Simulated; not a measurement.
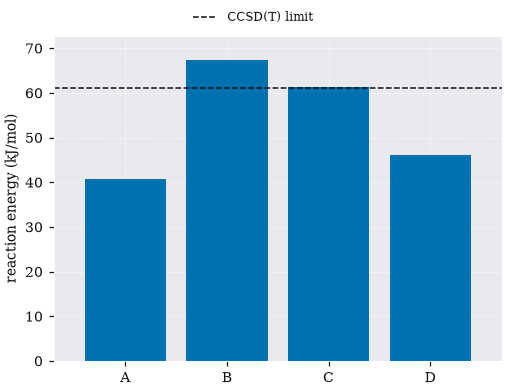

Electronic reaction energy of CH₆FGaSi (F[CH]([SiH3])[GaH2]) + HF (F) → CH₃F₂Ga (F[CH](F)[GaH2]) + SiH₄ ([SiH4]) (SMILES in brackets) at several levels (functionals in def2-TZVPP unless a basis is named), isolated molecules at PBE0-D4 triple-zeta geometries, minima by their frequencies, no zero-point or thermal terms. The line is frozen-core CCSD(T) at the basis limit (MP2 extrapolated from triple and quadruple zeta, plus CCSD(T) less MP2 in a smaller set). No dispersion term is added to r2SCAN0. The distance of MP2/def2-QZVPP and MP2/def2-TZVPP to the limit includes basis error. The limit lies 10.0 kJ/mol from CCSD(T)/def2-TZVPP, so the line itself is uncertain by a part of that.

**The letters stand for BLYP-D4, MP2/def2-QZVPP, MP2/def2-TZVPP and r2SCAN0. Which is which?**

A: BLYP-D4 (40.8 kJ/mol); B: MP2/def2-QZVPP (67.3 kJ/mol); C: MP2/def2-TZVPP (61.4 kJ/mol); D: r2SCAN0 (46.0 kJ/mol).

Note: no scalar relativity up to krypton; outer-core shells are correlated without core-valence functions, which makes the correlated values less sure.
